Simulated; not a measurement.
## Single-point calculation of TbCd$_{2}$

The run: single-point calculation of TbCd$_{2}$ (6 atoms in the cell). Method and program: DFT PBE, scalar-relativistic, plane waves, PAW.

The run did not end well. It belongs to a series of runs on one base structure; here: antiferromagnetic, doubled cell, propagation vector (0, 0, 1/2).

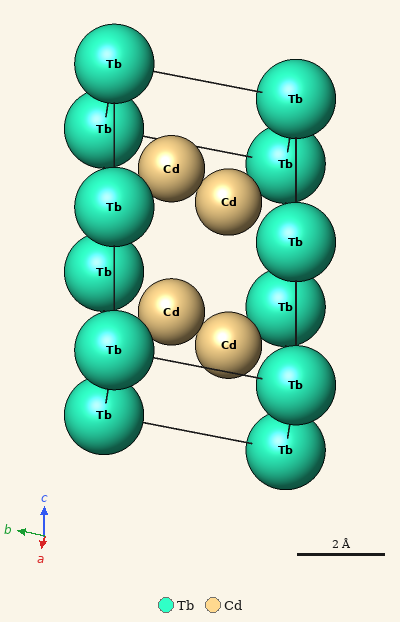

**Figure 1.** The input geometry (spheres-only view of the cell of the calculation, seen at an oblique angle).

## Input file
```yaml
crystal:
  lattice:
    - [5.0141455376, 0.0, 0.0]
    - [-2.5070727688, 4.3423774139, 0.0]
    - [0.0, 0.0, 6.9720600029]
  atoms:
    - { symbol: Tb, position: [1.0, 1.0, 0.0], spin: 6.0 }
    - { symbol: Cd, position: [0.3333333333, 0.6666666667, 0.25] }
    - { symbol: Cd, position: [0.6666666667, 0.3333333333, 0.25] }
    - { symbol: Tb, position: [1.0, 1.0, 0.5], spin: -6.0 }
    - { symbol: Cd, position: [0.3333333333, 0.6666666667, 0.75] }
    - { symbol: Cd, position: [0.6666666667, 0.3333333333, 0.75] }
basis:
  ecutwfc: 420
  ecutrho_ratio: 4
kpoints:
  mp_grid: { grid: [10, 10, 4] }
hamiltonian:
  xc: pbe
scf:
  occupations: { method: gaussian, width: 0.05 }
output:
  forces: true
  stress: true
  eigenvalues: true
  populations: true
  write_density: true
  write_potential: true
  elf: true
  volumetric_format: npy
magnetization:
  spin_polarized: true
```

Command:
```bash
dft run input.yaml --threads 2 --pin off --max-ram 2662MiB --backend cpu --events-out ev --progress --plain --runs-dir out
```

## Output
```
Tb: projections on atomic orbitals take those of the free atom [Kr 4d10] 4f9 5s2 5p6 5d0 6s2, of charge +0.00 (hamiltonian.pseudopotentials.projection_atoms); the dataset's partial waves leave at most 4.5e-4 of an orbital's norm unspanned inside its sphere
Engine: dft, aarch64-unknown-linux-gnu
Pseudopotentials: kind: paw
Pseudopotential: Tb, paw, valence charge 19, recommended cutoff 420 eV (normal), Tb.paw
Pseudopotential: Cd, paw, valence charge 20, recommended cutoff 420 eV (normal), Cd.paw
Functional definition: PBE
  parameter kappa = 0.804
  parameter beta = 0.06672455060314922
  exchange = pbe_x(kappa = kappa, mu = beta*pi^2/3)
  correlation = pbe_c(beta = beta)
Crystal: 6 atoms, lattice volume = 151.805 Å³
Basis set: ecut = 420 eV, 3005 PW (Γ), exchange–correlation on 72×72×96 points (8 copies of the dense FFT grid, shifted against one another)
Bands: 78, of which v1, the nominal top of the filled ones, is band 59 counted from 1 (58 counted from 0)
Symmetry: 24 space group operations
Space group: P6/mmm (ITA 191), of the structure as read, at distance tolerance 5.3e-5 Å
Magnetic group: BNS 191.242 (UNI 1472), of the structure as read, at distance tolerance 5.3e-5 Å
k-points: 42 of 400
Non-local potential: Tb, projectors of the file, l = 0: 3, l = 1: 2, l = 2: 2, l = 3: 3
Non-local potential: Cd, projectors of the file, l = 0: 3, l = 1: 2, l = 2: 2, l = 3: 1
PAW form: soft (Blöchl's): semilocal exchange-correlation on the pseudo side does not see the compensation charge
PAW one-centre angular grid: Tb, 590 points (default); XC on 64 Gauss nodes
PAW one-centre angular grid: Cd, 590 points (default); XC on 64 Gauss nodes
Initial density: superposition of atomic densities (chi_scale 0.1, normalization cell)
Starting moments: Σ|m| = 12 μB on 2 of 6 sites
Starting magnetic order: antiferromagnet; a translation exchanges its spin sublattices: spin-degenerate at every k-point
Initial wavefunctions: pseudopotential atomic-orbital guess
Functional: x = pbe(κ = 0.804, μ = 0.2195149727645171), c = pbe(β = 0.06672455060314922)
SCF iter   1: F=—  HF=-52908.470688 eV  |F-HF|=—  |Δ(HF+E_count)|=         —  Δρ=2.06e-2 (↑2.06e-2 ↓2.06e-2)  dr2=2.93e0  dr2_m=1.21e-1  M=0.000 μB ∫|m|=11.701 μB  β_m=0.30  ethr=3.10e-3  ⟨swp⟩=6.0  Hψ=21702  notcnv=0  defer=18
Mixer restart at iter 1: flushing history
preconditioner: auto → Kerker (q_TF=auto, 2.616 Å⁻¹)  [metal: Δε(μ)=0.013 eV  Ē_g=10.512 eV  σ=0.050 eV  W_gap=0.15  n_scr=40 (ndim 8)  ℏωp=27.3 eV  f_vac=0.000  D(μ)=7.20/eV (n_scr^D=60)]
spin=Collinear: Kerker preconditioning applied to the charge; magnetization (m = ρ↑ − ρ↓) channel mixes plain (no charge-response kernel on spin).
SCF iter   2: F=—  HF=-52908.116879 eV  |F-HF|=—  |Δ(HF+E_count)|=   3.54e-1  Δρ=1.45e-2 (↑1.45e-2 ↓1.45e-2)  dr2=1.37e0  dr2_m=8.51e-2  M=-0.000 μB ∫|m|=11.692 μB  β_m=0.65  ethr=2.49e-3  ⟨swp⟩=1.5  Hψ=7687  notcnv=0  defer=503
SCF iter   3: F=—  HF=-52907.314216 eV  |F-HF|=—  |Δ(HF+E_count)|=   8.03e-1  Δρ=4.87e-3 (↑4.87e-3 ↓4.87e-3)  dr2=7.81e-2  dr2_m=1.80e-2  M=0.000 μB ∫|m|=11.715 μB  β_m=0.82  ethr=1.16e-3  ⟨swp⟩=2.1  Hψ=10362  notcnv=0  defer=832
SCF iter   4: F=—  HF=-52907.143151 eV  |F-HF|=—  |Δ(HF+E_count)|=   1.71e-1  Δρ=2.61e-3 (↑2.61e-3 ↓2.61e-3)  dr2=4.38e-2  dr2_m=2.08e-3  M=0.000 μB ∫|m|=11.796 μB  β_m=0.82  ethr=6.62e-5  ⟨swp⟩=3.2  Hψ=12544  notcnv=0  defer=534
SCF iter   5: F=—  HF=-52906.839788 eV  |F-HF|=—  |Δ(HF+E_count)|=   3.03e-1  Δρ=1.13e-3 (↑1.12e-3 ↓1.13e-3)  dr2=3.62e-3  dr2_m=6.88e-4  M=0.000 μB ∫|m|=11.811 μB  β_m=0.75  ethr=3.71e-5  ⟨swp⟩=3.0  Hψ=12001  notcnv=0  defer=534
SCF iter   6: F=—  HF=-52906.837731 eV  |F-HF|=—  |Δ(HF+E_count)|=         —  Δρ=7.01e-3 (↑7.01e-3 ↓7.01e-3)  dr2=2.77e-2  dr2_m=3.40e-2  M=-0.000 μB ∫|m|=11.824 μB  β_m=0.75  ethr=3.07e-6  ⟨swp⟩=2.0  Hψ=11751  notcnv=0  defer=534
Mixer restart at iter 6: flushing history
SCF iter   7: F=—  HF=-52907.144223 eV  |F-HF|=—  |Δ(HF+E_count)|=         —  Δρ=6.24e-3 (↑6.22e-3 ↓6.24e-3)  dr2=7.28e-2  dr2_m=3.17e-2  M=-0.000 μB ∫|m|=11.687 μB  β_m=0.75  ethr=3.07e-6  ⟨swp⟩=3.0  Hψ=15014  notcnv=0  defer=564
Mixer restart at iter 7: flushing history
SCF iter   8: F=—  HF=-52907.183438 eV  |F-HF|=—  |Δ(HF+E_count)|=         —  Δρ=1.93e-3 (↑1.92e-3 ↓1.93e-3)  dr2=1.15e-2  dr2_m=5.84e-4  M=-0.000 μB ∫|m|=11.745 μB  β_m=0.75  ethr=3.07e-6  ⟨swp⟩=3.0  Hψ=14992  notcnv=0  defer=894
Mixer restart at iter 8: flushing history
SCF iter   9: F=—  HF=-52907.191190 eV  |F-HF|=—  |Δ(HF+E_count)|=   7.75e-3  Δρ=2.13e-3 (↑2.13e-3 ↓2.13e-3)  dr2=2.34e-2  dr2_m=1.09e-4  M=-0.000 μB ∫|m|=11.734 μB  β_m=0.58  ethr=3.07e-6  ⟨swp⟩=4.0  Hψ=16070  notcnv=0  defer=894
SCF iter  10: F=—  HF=-52907.174749 eV  |F-HF|=—  |Δ(HF+E_count)|=   1.64e-2  Δρ=4.39e-4 (↑4.39e-4 ↓4.37e-4)  dr2=8.70e-4  dr2_m=5.69e-5  M=-0.000 μB ∫|m|=11.746 μB  β_m=0.79  ethr=3.07e-6  ⟨swp⟩=2.7  Hψ=12107  notcnv=0  defer=910
SCF iter  11: F=—  HF=-52907.174857 eV  |F-HF|=—  |Δ(HF+E_count)|=   1.07e-4  Δρ=2.59e-4 (↑2.58e-4 ↓2.59e-4)  dr2=1.32e-4  dr2_m=5.25e-5  M=-0.000 μB ∫|m|=11.759 μB  β_m=0.89  ethr=7.37e-7  ⟨swp⟩=2.0  Hψ=10801  notcnv=0  defer=910
SCF iter  12: F=—  HF=-52907.175339 eV  |F-HF|=—  |Δ(HF+E_count)|=   4.82e-4  Δρ=9.01e-5 (↑8.66e-5 ↓9.01e-5)  dr2=2.74e-5  dr2_m=6.32e-6  M=-0.000 μB ∫|m|=11.775 μB  β_m=0.95  ethr=1.12e-7  ⟨swp⟩=2.0  Hψ=10749  notcnv=0  defer=910
SCF iter  13: F=—  HF=-52907.175348 eV  |F-HF|=—  |Δ(HF+E_count)|=   9.43e-6  Δρ=3.37e-5 (↑3.37e-5 ↓2.62e-5)  dr2=4.94e-6  dr2_m=3.59e-7  M=-0.000 μB ∫|m|=11.776 μB  β_m=0.97  ethr=2.32e-8  ⟨swp⟩=2.0  Hψ=10209  notcnv=0  defer=910
SCF iter  14: F=—  HF=-52907.175350 eV  |F-HF|=—  |Δ(HF+E_count)|=   1.85e-6  Δρ=1.88e-5 (↑1.60e-5 ↓1.88e-5)  dr2=1.67e-6  dr2_m=1.55e-8  M=-0.000 μB ∫|m|=11.776 μB  β_m=0.81  ethr=4.19e-9  ⟨swp⟩=2.0  Hψ=10219  notcnv=0  defer=910
SCF iter  15: F=—  HF=-52907.175350 eV  |F-HF|=—  |Δ(HF+E_count)|=   4.13e-7  Δρ=7.12e-6 (↑5.90e-6 ↓7.12e-6)  dr2=2.65e-7  dr2_m=4.22e-9  M=-0.000 μB ∫|m|=11.776 μB  β_m=0.75  ethr=1.41e-9  ⟨swp⟩=2.0  Hψ=10228  notcnv=0  defer=910
SCF iter  16: F=—  HF=-52907.175350 eV  |F-HF|=—  |Δ(HF+E_count)|=   7.52e-8  Δρ=2.75e-6 (↑2.59e-6 ↓2.75e-6)  dr2=4.60e-8  dr2_m=8.89e-10  M=-0.000 μB ∫|m|=11.777 μB  β_m=0.82  ethr=2.25e-10  ⟨swp⟩=2.0  Hψ=10218  notcnv=0  defer=910
SCF iter  17: F=—  HF=-52907.175350 eV  |F-HF|=—  |Δ(HF+E_count)|=  8.15e-10  Δρ=1.02e-6 (↑1.02e-6 ↓6.41e-7)  dr2=3.65e-9  dr2_m=4.00e-10  M=-0.000 μB ∫|m|=11.777 μB  β_m=0.89  ethr=3.90e-11  ⟨swp⟩=2.0  Hψ=10160  notcnv=0  defer=910
SCF iter  18: F=—  HF=-52907.175350 eV  |F-HF|=—  |Δ(HF+E_count)|=   2.62e-9  Δρ=7.67e-7 (↑7.67e-7 ↓2.42e-7)  dr2=1.27e-9  dr2_m=1.68e-10  M=-0.000 μB ∫|m|=11.777 μB  β_m=0.95  ethr=3.09e-12  ⟨swp⟩=2.0  Hψ=10202  notcnv=0  defer=910
SCF iter  19: F=—  HF=-52907.175350 eV  |F-HF|=—  |Δ(HF+E_count)|=   1.53e-9  Δρ=3.32e-7 (↑2.94e-7 ↓3.32e-7)  dr2=4.05e-10  dr2_m=2.33e-11  M=-0.000 μB ∫|m|=11.777 μB  β_m=0.76  ethr=1.08e-12  ⟨swp⟩=2.4  Hψ=10272  notcnv=0  defer=910
SCF iter  20: F=-52907.175350 eV  HF=-52907.175350 eV  |F-HF|=5.39e-8  |Δ(HF+E_count)|=  5.24e-10  Δρ=4.86e-6 (↑2.74e-6 ↓4.86e-6)  dr2=5.15e-8  dr2_m=1.09e-8  M=0.000 μB ∫|m|=11.777 μB  ethr=1.00e-12  ⟨swp⟩=12.0  Hψ=41261  notcnv=0
SCF 1 converged in 20 iterations: F = -52907.175350 eV  dr2 = 5.15e-8
  greatest PAW one-centre occupation: 1.000 electrons in one spin orbital (limit 2), on the Cd atom at site 5 (counted from 0), in its partial waves of l = 0
Symmetry: 12 space group operations
k-points: 50 of 400
SCF iter   1: F=—  HF=-52908.470694 eV  |F-HF|=—  |Δ(HF+E_count)|=         —  Δρ=2.06e-2 (↑2.06e-2 ↓2.06e-2)  dr2=2.93e0  dr2_m=1.21e-1  M=-0.000 μB ∫|m|=11.701 μB  β_m=0.30  ethr=3.10e-3  ⟨swp⟩=6.0  Hψ=25957  notcnv=0  defer=22
Mixer restart at iter 1: flushing history
spin=Collinear: Kerker preconditioning applied to the charge; magnetization (m = ρ↑ − ρ↓) channel mixes plain (no charge-response kernel on spin).
SCF iter   2: F=—  HF=-52908.117006 eV  |F-HF|=—  |Δ(HF+E_count)|=   3.54e-1  Δρ=1.45e-2 (↑1.45e-2 ↓1.45e-2)  dr2=1.37e0  dr2_m=8.51e-2  M=-0.000 μB ∫|m|=11.692 μB  β_m=0.65  ethr=2.49e-3  ⟨swp⟩=1.5  Hψ=9152  notcnv=0  defer=586
SCF iter   3: F=—  HF=-52907.313389 eV  |F-HF|=—  |Δ(HF+E_count)|=   8.04e-1  Δρ=4.87e-3 (↑4.87e-3 ↓4.87e-3)  dr2=7.80e-2  dr2_m=1.80e-2  M=0.000 μB ∫|m|=11.715 μB  β_m=0.82  ethr=1.16e-3  ⟨swp⟩=2.1  Hψ=12318  notcnv=0  defer=988
SCF iter   4: F=—  HF=-52907.145737 eV  |F-HF|=—  |Δ(HF+E_count)|=   1.68e-1  Δρ=2.62e-3 (↑2.62e-3 ↓2.62e-3)  dr2=4.42e-2  dr2_m=2.08e-3  M=0.000 μB ∫|m|=11.796 μB  β_m=0.82  ethr=6.61e-5  ⟨swp⟩=3.2  Hψ=14964  notcnv=0  defer=632
SCF iter   5: F=—  HF=-52906.840094 eV  |F-HF|=—  |Δ(HF+E_count)|=   3.06e-1  Δρ=1.12e-3 (↑1.12e-3 ↓1.12e-3)  dr2=3.63e-3  dr2_m=6.98e-4  M=0.000 μB ∫|m|=11.811 μB  β_m=0.75  ethr=3.74e-5  ⟨swp⟩=3.0  Hψ=14318  notcnv=0  defer=632
SCF iter   6: F=—  HF=-52906.837762 eV  |F-HF|=—  |Δ(HF+E_count)|=         —  Δρ=9.45e-3 (↑9.45e-3 ↓9.45e-3)  dr2=4.61e-2  dr2_m=6.20e-2  M=0.000 μB ∫|m|=11.825 μB  β_m=0.75  ethr=3.07e-6  ⟨swp⟩=2.0  Hψ=14005  notcnv=0  defer=632
Mixer restart at iter 6: flushing history
iteration 6: the lowest order of the open f orbitals that was found in this iteration's bands is taken; the next order that was found lies 92 meV over it there
SCF iter   7: F=—  HF=-52907.196892 eV  |F-HF|=—  |Δ(HF+E_count)|=         —  Δρ=3.23e-3 (↑3.21e-3 ↓3.23e-3)  dr2=7.01e-3  dr2_m=7.68e-3  M=-0.001 μB ∫|m|=11.806 μB  β_m=0.75  ethr=3.07e-6  ⟨swp⟩=5.0  Hψ=18000  notcnv=0  defer=662
Mixer restart at iter 7: flushing history
SCF iter   8: F=—  HF=-52907.228615 eV  |F-HF|=—  |Δ(HF+E_count)|=         —  Δρ=1.06e-3 (↑1.06e-3 ↓1.05e-3)  dr2=9.96e-4  dr2_m=7.32e-4  M=-0.000 μB ∫|m|=11.815 μB  β_m=0.75  ethr=3.07e-6  ⟨swp⟩=2.0  Hψ=13995  notcnv=0  defer=747
Mixer restart at iter 8: flushing history
SCF iter   9: F=—  HF=-52907.231732 eV  |F-HF|=—  |Δ(HF+E_count)|=   3.12e-3  Δρ=4.38e-4 (↑4.31e-4 ↓4.38e-4)  dr2=2.87e-4  dr2_m=1.23e-4  M=-0.000 μB ∫|m|=11.816 μB  β_m=0.88  ethr=8.44e-7  ⟨swp⟩=2.0  Hψ=12131  notcnv=0  defer=909
SCF iter  10: F=—  HF=-52907.232247 eV  |F-HF|=—  |Δ(HF+E_count)|=   5.15e-4  Δρ=1.82e-4 (↑1.82e-4 ↓1.52e-4)  dr2=6.38e-5  dr2_m=1.48e-5  M=-0.000 μB ∫|m|=11.819 μB  β_m=0.91  ethr=2.43e-7  ⟨swp⟩=2.0  Hψ=12773  notcnv=0  defer=1003
SCF iter  11: F=—  HF=-52907.232269 eV  |F-HF|=—  |Δ(HF+E_count)|=   2.21e-5  Δρ=1.31e-4 (↑1.13e-4 ↓1.31e-4)  dr2=5.73e-5  dr2_m=4.32e-6  M=-0.000 μB ∫|m|=11.818 μB  β_m=0.92  ethr=5.41e-8  ⟨swp⟩=2.2  Hψ=12838  notcnv=0  defer=1019
SCF iter  12: F=—  HF=-52907.232299 eV  |F-HF|=—  |Δ(HF+E_count)|=   3.01e-5  Δρ=8.60e-5 (↑7.80e-5 ↓8.60e-5)  dr2=2.18e-5  dr2_m=2.65e-6  M=-0.000 μB ∫|m|=11.818 μB  β_m=0.96  ethr=4.86e-8  ⟨swp⟩=2.1  Hψ=12155  notcnv=0  defer=1018
SCF iter  13: F=—  HF=-52907.232328 eV  |F-HF|=—  |Δ(HF+E_count)|=   2.87e-5  Δρ=4.50e-5 (↑2.42e-5 ↓4.50e-5)  dr2=4.69e-6  dr2_m=5.76e-7  M=-0.000 μB ∫|m|=11.818 μB  β_m=0.98  ethr=1.85e-8  ⟨swp⟩=2.0  Hψ=12203  notcnv=0  defer=1019
SCF iter  14: F=—  HF=-52907.382273 eV  |F-HF|=—  |Δ(HF+E_count)|=         —  Δρ=1.31e-2 (↑1.29e-4 ↓1.31e-2)  dr2=4.28e-2  dr2_m=5.96e-2  M=-0.029 μB ∫|m|=11.817 μB  β_m=1.00  ethr=3.98e-9  ⟨swp⟩=2.0  Hψ=12213  notcnv=0  defer=1019
Mixer restart at iter 14: flushing history
SCF iter  15: F=—  HF=-52907.230057 eV  |F-HF|=—  |Δ(HF+E_count)|=   1.52e-1  Δρ=1.59e-3 (↑3.00e-4 ↓1.59e-3)  dr2=1.06e-3  dr2_m=7.64e-4  M=-0.035 μB ∫|m|=11.814 μB  β_m=0.98  ethr=4.24e-5  ⟨swp⟩=2.1  Hψ=12910  notcnv=0  defer=1054
SCF iter  16: F=—  HF=-52907.232017 eV  |F-HF|=—  |Δ(HF+E_count)|=   1.96e-3  Δρ=4.42e-4 (↑2.15e-4 ↓4.42e-4)  dr2=2.57e-4  dr2_m=5.43e-5  M=-0.034 μB ∫|m|=11.812 μB  β_m=0.99  ethr=8.98e-7  ⟨swp⟩=2.0  Hψ=13973  notcnv=0  defer=1055
SCF iter  17: F=—  HF=-52907.232523 eV  |F-HF|=—  |Δ(HF+E_count)|=   5.06e-4  Δρ=4.69e-4 (↑3.05e-4 ↓4.69e-4)  dr2=6.59e-4  dr2_m=1.96e-5  M=-0.031 μB ∫|m|=11.815 μB  β_m=0.84  ethr=2.18e-7  ⟨swp⟩=3.0  Hψ=15694  notcnv=0  defer=1054
SCF iter  18: F=—  HF=-52907.232372 eV  |F-HF|=—  |Δ(HF+E_count)|=   1.52e-4  Δρ=1.56e-4 (↑3.86e-5 ↓1.56e-4)  dr2=1.97e-5  dr2_m=1.17e-5  M=-0.029 μB ∫|m|=11.814 μB  β_m=0.92  ethr=2.18e-7  ⟨swp⟩=2.2  Hψ=12823  notcnv=0  defer=1055
SCF iter  19: F=—  HF=-52907.232475 eV  |F-HF|=—  |Δ(HF+E_count)|=   1.03e-4  Δρ=1.06e-4 (↑1.91e-5 ↓1.06e-4)  dr2=2.41e-5  dr2_m=3.74e-6  M=-0.024 μB ∫|m|=11.816 μB  β_m=0.96  ethr=1.67e-8  ⟨swp⟩=2.5  Hψ=12545  notcnv=0  defer=1055
SCF iter  20: F=—  HF=-52907.232495 eV  |F-HF|=—  |Δ(HF+E_count)|=   1.93e-5  Δρ=3.07e-5 (↑3.07e-5 ↓2.41e-5)  dr2=3.58e-6  dr2_m=1.66e-7  M=-0.020 μB ∫|m|=11.818 μB  β_m=0.92  ethr=1.67e-8  ⟨swp⟩=2.5  Hψ=12182  notcnv=0  defer=1055
SCF iter  21: F=—  HF=-52907.232496 eV  |F-HF|=—  |Δ(HF+E_count)|=         —  Δρ=1.89e-5 (↑1.71e-5 ↓1.89e-5)  dr2=1.19e-6  dr2_m=1.24e-7  M=-0.020 μB ∫|m|=11.818 μB  ethr=3.03e-9  ⟨swp⟩=2.0  Hψ=12382  notcnv=0  defer=1055
Mixer restart at iter 21: flushing history
SCF iter  22: F=—  HF=-52907.232331 eV  |F-HF|=—  |Δ(HF+E_count)|=         —  Δρ=3.51e-5 (↑3.51e-5 ↓2.28e-5)  dr2=4.15e-6  dr2_m=1.79e-7  M=-0.000 μB ∫|m|=11.818 μB  β_m=0.92  ethr=3.98e-9  ⟨swp⟩=3.2  Hψ=16890  notcnv=0  defer=1001
SCF iter  23: F=—  HF=-52907.232335 eV  |F-HF|=—  |Δ(HF+E_count)|=   3.47e-6  Δρ=3.68e-5 (↑2.38e-5 ↓3.68e-5)  dr2=4.63e-6  dr2_m=8.25e-8  M=-0.000 μB ∫|m|=11.817 μB  β_m=0.67  ethr=3.52e-9  ⟨swp⟩=2.6  Hψ=13440  notcnv=0  defer=998
SCF iter  24: F=—  HF=-52907.232331 eV  |F-HF|=—  |Δ(HF+E_count)|=   4.06e-6  Δρ=1.09e-5 (↑1.09e-5 ↓9.13e-6)  dr2=3.30e-7  dr2_m=7.86e-8  M=-0.000 μB ∫|m|=11.817 μB  β_m=0.83  ethr=3.52e-9  ⟨swp⟩=2.0  Hψ=12125  notcnv=0  defer=1001
SCF iter  25: F=—  HF=-52907.232331 eV  |F-HF|=—  |Δ(HF+E_count)|=   3.00e-7  Δρ=2.20e-6 (↑2.11e-6 ↓2.20e-6)  dr2=2.23e-8  dr2_m=8.48e-10  M=-0.000 μB ∫|m|=11.817 μB  β_m=0.92  ethr=2.79e-10  ⟨swp⟩=2.0  Hψ=12215  notcnv=0  defer=1001
SCF iter  26: F=—  HF=-52907.232331 eV  |F-HF|=—  |Δ(HF+E_count)|=   1.29e-8  Δρ=1.15e-6 (↑1.15e-6 ↓7.65e-7)  dr2=2.33e-9  dr2_m=3.99e-10  M=-0.000 μB ∫|m|=11.817 μB  β_m=0.96  ethr=1.89e-11  ⟨swp⟩=2.0  Hψ=12010  notcnv=0  defer=1001
SCF iter  27: F=—  HF=-52907.232331 eV  |F-HF|=—  |Δ(HF+E_count)|=   5.73e-9  Δρ=1.04e-6 (↑1.02e-6 ↓1.04e-6)  dr2=4.16e-9  dr2_m=1.34e-10  M=-0.000 μB ∫|m|=11.817 μB  β_m=0.81  ethr=1.97e-12  ⟨swp⟩=2.2  Hψ=12200  notcnv=0  defer=1001
SCF iter  28: F=—  HF=-52907.232331 eV  |F-HF|=—  |Δ(HF+E_count)|=  3.42e-10  Δρ=3.27e-7 (↑3.27e-7 ↓3.20e-7)  dr2=5.22e-10  dr2_m=2.44e-11  M=-0.000 μB ∫|m|=11.817 μB  β_m=0.82  ethr=1.97e-12  ⟨swp⟩=2.4  Hψ=12261  notcnv=0  defer=1001
SCF iter  29: F=-52907.232331 eV  HF=-52907.232331 eV  |F-HF|=1.43e-9  |Δ(HF+E_count)|=  3.27e-10  Δρ=8.13e-7 (↑4.68e-7 ↓8.13e-7)  dr2=1.39e-9  dr2_m=2.95e-10  M=-0.000 μB ∫|m|=11.817 μB  ethr=1.00e-12  ⟨swp⟩=11.5  Hψ=51596  notcnv=0
SCF 2 converged in 29 iterations: F = -52907.232331 eV  dr2 = 1.39e-9
  greatest PAW one-centre occupation: 1.000 electrons in one spin orbital (limit 2), on the Cd atom at site 4 (counted from 0), in its partial waves of l = 0
```

## Outcome

- outcome: stopped at the time limit
- space group (tolerance 0.01 Å): P6/mmm (191)
- hardware: 2 threads of Arm Neoverse V2, 24 GiB of memory available, shared host
- wall time: 5 min (CPU time 10 min)
- peak memory: 1.3 GiB

## Diagnosis

The run was cut off by its time limit, so the output is incomplete.
